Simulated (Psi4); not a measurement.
## Excited-state calculation of SiNH₄O (charge −1)

System: SiNH₄O, charge −1, SMILES N[SiH-]O.
Method: TDA (BHLYP)/def2-SVP, RKS (Psi4 1.11).

The geometry comes from this level: GFN2-xTB.

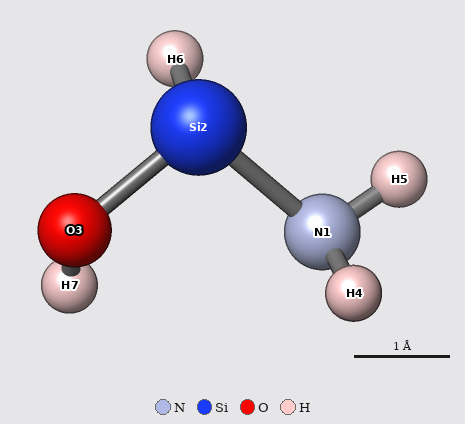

Fig. 1: The structure as given in the input (ball-and-stick view, seen at a tilt; atoms are numbered from 1 in the order of the input). Bond lengths as drawn: H–N 1.02 Å, H–O 0.96 Å, H–Si 1.55 Å, N–Si 1.83 Å and O–Si 1.70 Å.

## The input (input.inp)
```python
memory 1600 mb

molecule {
  -1 1
  N     -0.940250     0.080330    -0.489950
  Si     0.408150     0.625000     0.628660
  O      1.725490    -0.181570    -0.074880
  H     -0.881470     0.565790    -1.381210
  H     -1.837290     0.339730    -0.090590
  H      0.007340    -0.353090     1.768080
  H      1.518040    -1.076200    -0.360110
  symmetry c1
}

set {
  basis def2-SVP
  reference rks
  puream true
  scf_type pk
  dft_radial_points 99
  dft_spherical_points 590
  save_jk true
}

from psi4.driver.procrouting.response.scf_response import tdscf_excitations
energy_value, wavefunction = energy("bhhlyp", return_wfn=True)
states = tdscf_excitations(wavefunction, states=5, tda=True)
print_variables()
```

Run as:
```bash
psi4 -n 1 input.inp input.out
```

## The program's output
```
Psi4 1.11 release

   => Loading Basis Set <=

    Name: DEF2-SVP
    Role: ORBITAL
    Keyword: BASIS

         ---------------------------------------------------------
                                   SCF
                              RKS Reference
                        1 Threads,   1525 MiB Core
         ---------------------------------------------------------

  ==> Geometry <==

    Molecular point group: c1
    Full point group: C1

    Geometry (in Angstrom), charge = -1, multiplicity = 1:

       Center              X                  Y                   Z               Mass
    ------------   -----------------  -----------------  -----------------  -----------------
         N           -1.337770459975    -0.164458055261    -0.642598243477    14.003074004430
         SI           0.010629540025     0.380211944739     0.476011756523    27.976926534650
         O            1.327969540025    -0.426358055261    -0.227528243477    15.994914619570
         H           -1.278990459975     0.321001944739    -1.533858243477     1.007825032230
         H           -2.234810459975     0.094941944739    -0.243238243477     1.007825032230
         H           -0.390180459975    -0.597878055261     1.615431756523     1.007825032230
         H            1.120519540025    -1.320988055261    -0.512758243477     1.007825032230

  Running in c1 symmetry.

  Rotational constants: A =      0.66295  B =      0.25124  C =      0.19626 [cm^-1]
  Rotational constants: A =  19874.65234  B =   7531.94085  C =   5883.87048 [MHz]
  Nuclear repulsion =  108.376372008166953

  Charge       = -1
  Multiplicity = 1
  Electrons    = 34
  Nalpha       = 17
  Nbeta        = 17

  ==> Algorithm <==

  SCF Algorithm Type is PK.
  DIIS enabled.
  MOM disabled.
  Fractional occupation disabled.
  Guess Type is SAD.
  Energy threshold   = 1.00e-06
  Density threshold  = 1.00e-06
  Integral threshold = 1.00e-12

  ==> Primary Basis <==

  Basis Set: DEF2-SVP
    Blend: DEF2-SVP
    Number of shells: 32
    Number of basis functions: 66
    Number of Cartesian functions: 69
    Spherical Harmonics?: true
    Max angular momentum: 2

  ==> DFT Potential <==

   => LibXC <=

    Version 7.1.2

   => Composite Functional: BHANDHLYP <=

    BHandHLYP Hyb-GGA Exchange-Correlation Functional

    Defined through Gaussian implementation.

    Deriv               =              1
    GGA                 =           TRUE
    Meta                =          FALSE

    Exchange Hybrid     =           TRUE
    MP2 Hybrid          =          FALSE

   => Exchange Functionals <=

    0.5000         Becke 88

   => Exact (HF) Exchange <=

    0.5000               HF

   => Correlation Functionals <=

    1.0000   Lee, Yang & Parr

   => LibXC Density Thresholds  <==

    XC_HYB_GGA_XC_BHANDHLYP:  1.00E-15

   => Molecular Quadrature <=

    Radial Scheme          =       TREUTLER
    Pruning Scheme         =           NONE
    Nuclear Scheme         =       TREUTLER

    Blocking Scheme        =         OCTREE
    BS radius alpha        =              1
    Pruning alpha          =              1
    Radial Points          =             99
    Spherical Points       =            590
    Total Points           =         390292
    Total Blocks           =           2846
    Max Points             =            256
    Max Functions          =             66
    Weights Tolerance      =       1.00E-15

  ==> Integral Setup <==

  Using in-core PK algorithm.
   Calculation information:
      Number of atoms:                   7
      Number of AO shells:              32
      Number of primitives:             62
      Number of atomic orbitals:        69
      Number of basis functions:        66

      Integral cutoff                 1.00e-12
      Number of threads:                 1

  Performing in-core PK
  Using 4890732 doubles for integral storage.
  We computed 136398 shell quartets total.
  Whereas there are 139656 unique shell quartets.

  ==> DiskJK: Disk-Based J/K Matrices <==

    J tasked:                  Yes
    K tasked:                  Yes
    wK tasked:                  No
    Memory [MiB]:              508
    Schwarz Cutoff:          1E-12

  Cached 100.0% of DFT collocation blocks in 0.621 [GiB].

  Minimum eigenvalue in the overlap matrix is 1.2984556900E-02.
  Reciprocal condition number of the overlap matrix is 2.7429277891E-03.
    Using symmetric orthogonalization.

  ==> Pre-Iterations <==

  SCF Guess: Superposition of Atomic Densities via on-the-fly atomic UHF (no occupation information).

   -------------------------
    Irrep   Nso     Nmo
   -------------------------
     A         66      66
   -------------------------
    Total      66      66
   -------------------------

  ==> Iterations <==

                        Total Energy        Delta E     RMS |[F,P]|

   @RKS iter SAD:  -420.86252900786809   -4.20863e+02   0.00000e+00
   @RKS iter   1:  -421.31484483045466   -4.52316e-01   1.26038e-02 DIIS/ADIIS
   @RKS iter   2:  -421.29294770097391    2.18971e-02   1.34527e-02 DIIS/ADIIS
   @RKS iter   3:  -421.62578426276986   -3.32837e-01   6.90253e-04 DIIS/ADIIS
   @RKS iter   4:  -421.62682685282715   -1.04259e-03   2.59613e-04 DIIS/ADIIS
   @RKS iter   5:  -421.62695984749956   -1.32995e-04   1.00308e-04 DIIS/ADIIS
   @RKS iter   6:  -421.62697863461005   -1.87871e-05   2.20766e-05 DIIS
   @RKS iter   7:  -421.62697971162027   -1.07701e-06   2.50279e-06 DIIS
   @RKS iter   8:  -421.62697973861430   -2.69940e-08   5.95485e-07 DIIS
  Energy and wave function converged.

  ==> Post-Iterations <==

   Electrons on quadrature grid:
      Ntotal   =   33.9999999695 ; deviation = -3.051e-08

    Orbital Energies [Eh]
    ---------------------

    Doubly Occupied:

       1A    -66.878295     2A    -19.437852     3A    -14.555334
       4A     -5.350087     5A     -3.618076     6A     -3.616912
       7A     -3.613704     8A     -0.875193     9A     -0.720688
      10A     -0.375261    11A     -0.328594    12A     -0.298834
      13A     -0.203551    14A     -0.184088    15A     -0.140823
      16A     -0.122308    17A      0.021742

    Virtual:

      18A      0.272392    19A      0.288097    20A      0.343908
      21A      0.351754    22A      0.362262    23A      0.442061
      24A      0.507407    25A      0.673250    26A      0.691090
      27A      0.740995    28A      0.757092    29A      0.791797
      30A      0.809698    31A      0.872850    32A      0.918993
      33A      0.942209    34A      0.978247    35A      1.049779
      36A      1.131772    37A      1.151249    38A      1.177259
      39A      1.243922    40A      1.311787    41A      1.354867
      42A      1.391002    43A      1.455344    44A      1.609991
      45A      1.650231    46A      1.741823    47A      1.790862
      48A      1.913380    49A      1.945053    50A      1.999372
      51A      2.046857    52A      2.107708    53A      2.370035
      54A      2.433505    55A      2.520311    56A      2.564884
      57A      2.920781    58A      2.941078    59A      3.085474
      60A      3.106654    61A      3.267694    62A      3.327971
      63A      3.402678    64A      3.469255    65A      3.710993
      66A      4.067907

    Final Occupation by Irrep:
              A
    DOCC [    17 ]
    NA   [    17 ]
    NB   [    17 ]

  @RKS Final Energy:  -421.62697973861430

   => Energetics <=

    Nuclear Repulsion Energy =            108.3763720081669533
    One-Electron Energy =                -805.2773676740152951
    Two-Electron Energy =                 294.9776472479124436
    DFT Exchange-Correlation Energy =     -19.7036313206784151
    Empirical Dispersion Energy =           0.0000000000000000
    VV10 Nonlocal Energy =                  0.0000000000000000
    Total Energy =                       -421.6269797386142955

Computation Completed

Properties will be evaluated at   0.000000,   0.000000,   0.000000 [a0]

Properties computed using the SCF density matrix

 Multipole Moments:

 ------------------------------------------------------------------------------------
     Multipole            Electronic (a.u.)      Nuclear  (a.u.)        Total (a.u.)
 ------------------------------------------------------------------------------------

 L = 1.  Multiply by 2.5417464519 to convert [e a0] to [Debye]
 Dipole X            :          2.1742761           -2.5989123           -0.4246363
 Dipole Y            :          0.8361406           -1.4022256           -0.5660850
 Dipole Z            :         -0.3628188           -0.6211001           -0.9839189
 Magnitude           :                                                    1.2119673

 ------------------------------------------------------------------------------------

	total time  =          7 seconds =       0.12 minutes

******************************************************************************************
**********                               WARNING                                **********
**********       The names of excited state variables changed between 1.5       **********
**********     and 1.6. For a quick solution, remove the symmetry specifier     **********
**********   from the variable name. For full details, see 'Notes on Psivars'   **********
**********                        in the documentation.                         **********
******************************************************************************************

         ---------------------------------------------------------
                         TDSCF excitation energies
         ---------------------------------------------------------

  ==> Options <==

     Residual threshold  : 1.0000e-04
     Initial guess       : denominators
     Reference           : RHF
     Solver type         : TDA (Davidson)

  ==> Requested Excitations <==

      5 singlet states with A symmetry

  ==> Seeking the lowest 5 singlet states with A symmetry

                         Generalized Davidson Solver

  ==> Options <==

    Max number of iterations        = 60
    Eigenvector tolerance           = 1.0000e-04
    Max number of expansion vectors = 1000

  => Iterations <=
                           Max[D[value]]     Max[|R|]   # vectors
  DavidsonSolver iter   1:   2.55809e-01  7.35086e-02     20
  DavidsonSolver iter   2:   7.11638e-03  1.54362e-02     25
  DavidsonSolver iter   3:   2.65964e-04  3.84775e-03     30
  DavidsonSolver iter   4:   1.81811e-05  9.57008e-04     35
  DavidsonSolver iter   5:   9.77092e-07  1.98055e-04     40
  DavidsonSolver iter   6:   4.22575e-08  5.87962e-05     42      Converged

******************************************************************************************
**********                               WARNING                                **********
**********  Length-gauge rotatory strengths are **NOT** gauge-origin invariant  **********
******************************************************************************************

                                    Excitation Energy         Total Energy        Oscillator Strength             Rotatory Strength
     #   Sym: GS->ES (Trans)        au              eV              au          au (length)    au (velocity)    au (length)    au (velocity)
    ---- -------------------- --------------- --------------- --------------- --------------- --------------- --------------- ---------------
     1        A->A (1 A)       0.16056         4.36907        -421.46642       0.0567          0.0356         -0.0752         -0.0406
     2        A->A (1 A)       0.17815         4.84761        -421.44883       0.1450          0.0251         -0.0226         -0.0405
     3        A->A (1 A)       0.22720         6.18241        -421.39978       0.0040          0.0000          0.0115         -0.0001
     4        A->A (1 A)       0.24475         6.66008        -421.38223       0.0858          0.0211         -0.0308         -0.0065
     5        A->A (1 A)       0.24841         6.75950        -421.37857       0.3053          0.0935          0.1322          0.0803

Contributing excitations
Only contributions with abs(coeff) > 1.00e-01 will be printed:

Excited State    1 (1 A):   0.16056 au   283.78 nm f = 0.0567
  Sums of squares: Xssq =  1.000000e+00
     17a  ->  18a     0.981224 (96.280%)
     17a  ->  19a     0.118112 ( 1.395%)

Excited State    2 (1 A):   0.17815 au   255.76 nm f = 0.1450
  Sums of squares: Xssq =  1.000000e+00
     17a  ->  18a    -0.120169 ( 1.444%)
     17a  ->  19a     0.978485 (95.743%)

Excited State    3 (1 A):   0.22720 au   200.54 nm f = 0.0040
  Sums of squares: Xssq =  1.000000e+00
     16a  ->  20a     0.115796 ( 1.341%)
     17a  ->  20a    -0.860143 (73.985%)
     17a  ->  21a     0.457609 (20.941%)

Excited State    4 (1 A):   0.24475 au   186.16 nm f = 0.0858
  Sums of squares: Xssq =  1.000000e+00
     16a  ->  18a     0.244599 ( 5.983%)
     17a  ->  21a    -0.220330 ( 4.855%)
     17a  ->  22a    -0.921362 (84.891%)

Excited State    5 (1 A):   0.24841 au   183.42 nm f = 0.3053
  Sums of squares: Xssq =  1.000000e+00
     17a  ->  20a    -0.468844 (21.981%)
     17a  ->  21a    -0.829949 (68.882%)
     17a  ->  22a     0.231326 ( 5.351%)

******************************************************************************************
**********                               WARNING                                **********
**********       The names of excited state variables changed between 1.5       **********
**********     and 1.6. For a quick solution, remove the symmetry specifier     **********
**********   from the variable name. For full details, see 'Notes on Psivars'   **********
**********                        in the documentation.                         **********
******************************************************************************************

  Variable Map:
  ----------------------------------------------------------------------------
  "CURRENT ENERGY"              =>    -421.626979738614
  "CURRENT REFERENCE ENERGY"    =>    -421.626979738614
  "DD SOLVATION ENERGY"         =>       0.000000000000
  "DFT FUNCTIONAL TOTAL ENERGY" =>    -421.626979738614
  "DFT TOTAL ENERGY"            =>    -421.626979738614
  "DFT VV10 ENERGY"             =>       0.000000000000
  "DFT XC ENERGY"               =>     -19.703631320678
  "GRID ELECTRONS ALPHA"        =>      16.999999984747
  "GRID ELECTRONS BETA"         =>      16.999999984747
  "GRID ELECTRONS TOTAL"        =>      33.999999969493
  "NUCLEAR REPULSION ENERGY"    =>     108.376372008167
  "ONE-ELECTRON ENERGY"         =>    -805.277367674015
  "PCM POLARIZATION ENERGY"     =>       0.000000000000
  "PE ENERGY"                   =>       0.000000000000
  "SCF ITERATION ENERGY"        =>    -421.626979738614
  "SCF ITERATIONS"              =>       8.000000000000
  "SCF TOTAL ENERGY"            =>    -421.626979738614
  "TWO-ELECTRON ENERGY"         =>     294.977647247912
  "XC GRID RADIAL POINTS"       =>      99.000000000000
  "XC GRID SPHERICAL POINTS"    =>     590.000000000000
  "XC GRID TOTAL POINTS"        =>  390292.000000000000

  Array Variable Map:
  ----------------------------------------------------------------------------
  "CURRENT DIPOLE"              =>      -0.424636272547 ... -0.983918930901 1 by 3
  "SCF DIPOLE"                  =>      -0.424636272547 ... -0.983918930901 1 by 3
  "SCF TOTAL ENERGIES"          =>    -420.862529007868 ... -421.626979738614 1 by 9

    Psi4 run time: 0:00:27.75
```

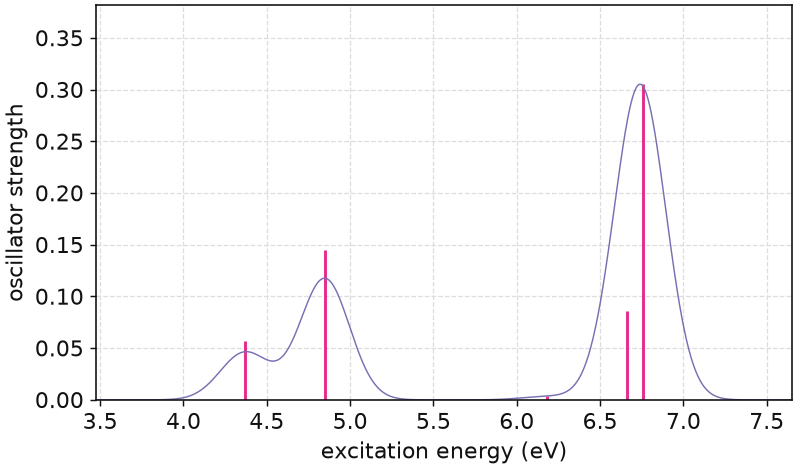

Fig. 2: Computed excitations as sticks (degenerate states added up, dark ones marked on the axis), with a Gaussian envelope of 0.35 eV full width at half maximum, scaled to the tallest. Of the 5 states the lowest lies at 4.37 eV (f = 0.057); the strongest line is at 6.76 eV, or 183 nm (f = 0.305).

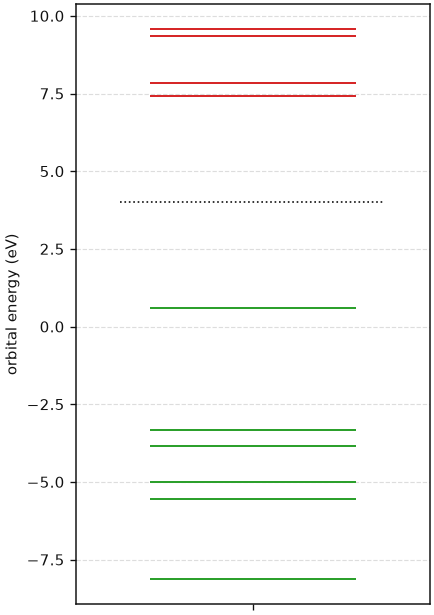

Fig. 3: Orbital energies near the frontier; the dotted line parts filled from empty levels, and levels within 0.02 eV of each other stand side by side. Highest filled 0.59 eV, lowest empty 7.41 eV, 6.82 eV apart.

## Results in brief

```json
{"quantity": "outcome", "value": "converged"}
{"quantity": "total energy", "value": "−421.626980 hartree"}
{"quantity": "basis functions", "value": "66"}
{"quantity": "HOMO", "value": "0.59 eV"}
{"quantity": "LUMO", "value": "7.41 eV"}
{"quantity": "lowest excitation", "value": "4.37 eV"}
{"quantity": "hardware", "value": "1 thread of Intel Xeon (Sapphire Rapids), 128 GiB of memory available, shared host"}
{"quantity": "wall time", "value": "30 s"}
{"quantity": "peak memory", "value": "0.92 GiB"}
```

Also noted for this run: unbound anion.
